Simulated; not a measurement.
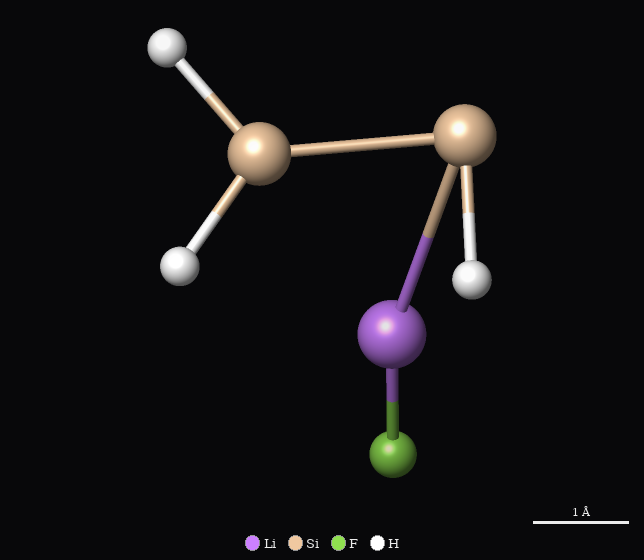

Simulated data, not a measurement (program: the program).

The picture shows a molecular structure as a ball-and-stick model. Every bond is drawn as one stick, whatever its order.

The species has charge −1 and is a spin singlet.

**What is the molecular formula?**

FH3LiSi2(-), 7 atoms: 1 fluorine, 3 hydrogen, 1 lithium and 2 silicon.

**How many atoms are distinct by symmetry?**

7: 1 Li, 1 Si, 1 F, 1 Si, 1 H, 1 H, 1 H.

Time and hardware: the PBE0-D4/def2-TZVPD run behind this (7 atoms in its input) took 29 s of wall time on 2 threads of Arm Neoverse V1. The host was shared, and the program was a development build.
